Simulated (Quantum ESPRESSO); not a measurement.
# Angle-resolved view of the (110) face of bcc Mo (8-atom slab)

Wanted: the bands by layer, the work function or ionisation potential, and valence spectra of the (110) face of bcc Mo (8-atom slab).

Method: DFT, PBEsol, plane waves, ultrasoft GBRV pseudopotentials, scalar-relativistic, in Quantum ESPRESSO 7.5.

## (1) The structure

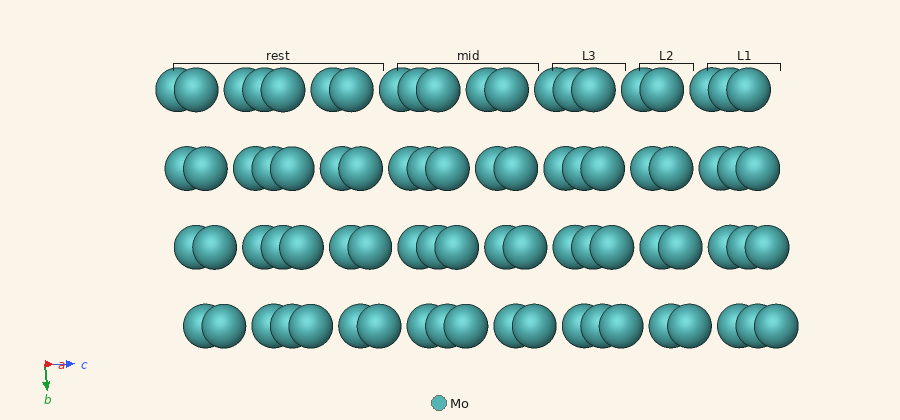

The starting structure, seen from the side, with the c axis across the page (molybdenum teal). 2×3×1 cells are drawn. Some periodic images of atoms are drawn too.

The cell holds 8 atoms: 8 Mo. Cell: a = 3.147 Å, b = 2.725 Å, c = 29.577 Å, α = 90.0°, β = 90.0°, γ = 54.7°. It derives from Mo. How the cell was made: stoichiometric; both faces alike; layers: 8. Regions: L1, 1 atom (1 Mo); L2, 1 atom (1 Mo); L3, 1 atom (1 Mo); mid, 2 atoms (2 Mo); rest, 3 atoms (3 Mo). Vacuum lies along c.

## (2) Relaxation

The cut or typed positions aren't at rest, and spectra shift with geometry, so the relaxation comes first. 2 atoms are held to stand for the bulk.

relax.in reads:

```
&control
  calculation = 'relax'
  prefix = 'pes'
  outdir = './tmp'
  pseudo_dir = './pp'
  tprnfor = .true.
  nstep = 45
  forc_conv_thr = 0.00117
/
&system
  ibrav = 0
  nat = 8
  ntyp = 1
  ecutwfc = 40.0
  ecutrho = 200.0
  occupations = 'smearing'
  nbnd = 64
  smearing = 'fd'
  degauss = 0.00367
/
&electrons
  conv_thr = 4.8e-08
  mixing_beta = 0.3
  electron_maxstep = 120
  mixing_mode = 'local-TF'
/
&ions
/
ATOMIC_SPECIES
Mo 95.9500 mo_pbesol_v1.uspp.F.UPF
CELL_PARAMETERS angstrom
 3.147000000 0.000000000 0.000000000
 1.573500000 2.225265040 0.000000000
 0.000000000 0.000000000 29.576855283
ATOMIC_POSITIONS crystal
Mo 0.000000000 0.000000000 0.763328456
Mo 0.500000000 0.000000000 0.688091754
Mo 0.000000000 0.000000000 0.612855053
Mo 0.500000000 0.000000000 0.537618351 0 0 0
Mo 0.000000000 0.000000000 0.462381649 0 0 0
Mo 0.500000000 0.000000000 0.387144947
Mo 0.000000000 0.000000000 0.311908246
Mo 0.500000000 0.000000000 0.236671544
K_POINTS automatic
14 14 1 0 0 0
```

Run with:

```bash
$ OMP_NUM_THREADS=1 mpirun -n 4 pw.x -nk 4 -in relax.in > relax.out
```

The program printed:

```text
Program PWSCF v.7.5 starts

     This program is part of the open-source Quantum ESPRESSO suite
     for quantum simulation of materials; please cite
         "P. Giannozzi et al., J. Phys.:Condens. Matter 21 395502 (2009);
         "P. Giannozzi et al., J. Phys.:Condens. Matter 29 465901 (2017);
         "P. Giannozzi et al., J. Chem. Phys. 152 154105 (2020);
          URL
     in publications or presentations arising from this work. More details at

     Parallel version (MPI & OpenMP), running on       4 processor cores
     Number of MPI processes:                 4
     Threads/MPI process:                     1

     MPI processes distributed on     1 nodes
     110232 MiB available memory on the printing compute node when the environment starts

     Current dimensions of program PWSCF are:
     Max number of different atomic species (ntypx) = 10
     Max number of k-points (npk) =  40000
     Max angular momentum in pseudopotentials (lmaxx) =  4
     Message from routine setup:
     using ibrav=0 with symmetry is DISCOURAGED, use correct ibrav instead

     K-points division:     npool     =       4
     Subspace diagonalization in iterative solution of the eigenvalue problem:
     a serial algorithm will be used

     G-vector sticks info
     --------------------
     sticks:   dense  smooth     PW     G-vecs:    dense   smooth      PW
     Sum         399     315    117                66833    47695    9833

     Using Slab Decomposition

     bravais-lattice index     =            0
     lattice parameter (alat)  =       5.9470  a.u.
     unit-cell volume          =    1397.7422 (a.u.)^3
     number of atoms/cell      =            8
     number of atomic types    =            1
     number of electrons       =       112.00
     number of Kohn-Sham states=           64
     kinetic-energy cutoff     =      40.0000  Ry
     charge density cutoff     =     200.0000  Ry
     scf convergence threshold =      4.8E-08
     mixing beta               =       0.3000
     number of iterations used =            8  local-TF  mixing
     energy convergence thresh.=      1.0E-04
     force convergence thresh. =      1.2E-03
     Exchange-correlation= SLA  PW   PSX  PSC
                           (   1   4  10   8   0   0   0)
     nstep                     =           45

     celldm(1)=   5.946968  celldm(2)=   0.000000  celldm(3)=   0.000000
     celldm(4)=   0.000000  celldm(5)=   0.000000  celldm(6)=   0.000000

     crystal axes: (cart. coord. in units of alat)
               a(1) = (   1.000000   0.000000   0.000000 )
               a(2) = (   0.500000   0.707107   0.000000 )
               a(3) = (   0.000000   0.000000   9.398429 )

     reciprocal axes: (cart. coord. in units 2 pi/alat)
               b(1) = (  1.000000 -0.707107  0.000000 )
[...]
k =-0.5000 0.6566 0.0000 (  6002 PWs)   bands (ev):

[...]
the Fermi energy is    11.0585 ev

!    total energy              =   -1114.51395441 Ry
[...]
smearing contrib. (-TS)   =      -0.00428164 Ry
     internal energy E=F+TS    =   -1114.50967277 Ry

     The total energy is F=E-TS. E is the sum of the following terms:
     one-electron contribution =   -9712.70822538 Ry
     hartree contribution      =    4883.82042217 Ry
     xc contribution           =    -153.59525043 Ry
     ewald contribution        =    3867.97338087 Ry

     convergence has been achieved in  10 iterations

[...]
Forces acting on atoms (cartesian axes, Ry/au):

[...]
atom    7 type  1   force =     0.00000000    0.00000000    0.00935972
     atom    8 type  1   force =     0.00000000    0.00000000    0.00192997

     Total force =     0.013520     Total SCF correction =     0.000243
     Energy error            =      2.2E-04 Ry
     Gradient error          =      9.4E-03 Ry/Bohr

     number of scf cycles    =   6
     number of bfgs steps    =   5

     energy             old  =   -1114.5137363450 Ry
     energy             new  =   -1114.5139544055 Ry

     CASE: energy            _new < energy            _old

     new trust radius        =       0.0147869643 bohr
     new conv_thr            =       0.0000000010 Ry

ATOMIC_POSITIONS (crystal)
[...]
Mo               0.5000000000        0.0000000000        0.5376183510    0   0   0
Mo               0.0000000000        0.0000000000        0.4623816490    0   0   0
[...]
Mo               0.0000000000       -0.0000000000        0.3108198992
Mo               0.5000000000        0.0000000000        0.2401324871

     XML data file
     NEW-OLD atomic charge density approx. for the potential

     Check: negative core charge=   -0.000001

[...]
per-process dynamical memory:   168.8 Mb

     Self-consistent Calculation

[...]
total energy              =   -1114.51423885 Ry
     estimated scf accuracy    <          4.6E-09 Ry

     iteration # 14     ecut=    40.00 Ry     beta= 0.30
     Davidson diagonalization with overlap
     ethr =  4.13E-12,  avg # of iterations =  2.1

     negative rho (up, down):  3.269E-03 0.000E+00

     total cpu time spent up to now is     1270.5 secs

     total energy              =   -1114.51423884 Ry
     estimated scf accuracy    <          1.2E-09 Ry

     iteration # 15     ecut=    40.00 Ry     beta= 0.30
     Davidson diagonalization with overlap
     ethr =  1.10E-12,  avg # of iterations =  4.4

     negative rho (up, down):  3.266E-03 0.000E+00

     total cpu time spent up to now is     1281.0 secs

     End of self-consistent calculation

[...]
k = 0.0000-0.7071 0.0000 (  5966 PWs)   bands (ev):

[...]
k = 0.0714-0.0505 0.0000 (  5932 PWs)   bands (ev):

[...]
k = 0.0714 0.3536 0.0000 (  5920 PWs)   bands (ev):

[...]
k = 0.0714 0.4546 0.0000 (  5942 PWs)   bands (ev):

[...]
7.1229   7.3740   7.5934   7.8638   8.1825   8.2006   8.4290   8.5961
     9.3645   9.5895  10.0330  10.7525  10.7777  10.8108  11.0273  11.1669
    11.23
```

Run time: 26 min. Hardware: 4 MPI ranks of Arm Neoverse V2, shared host.

The run was cut off at its time limit.

[end of part 1 of 4]

[Logs are printed without paths, hosts, clocks, repeated set-up lines and the standing remarks that a program may print on its own settings, such as how far it seeks lower states.]

[Hosts, paths, dates, database ids (printed as entryN), source tags and the programs' standing remarks are cut or masked in the printed files.]

[Maps of the electrostatic potential energy from the unnamed code leave out the sawtooth potential of an applied field or a dipole correction, so their vacuum need not be flat; work functions include it.]
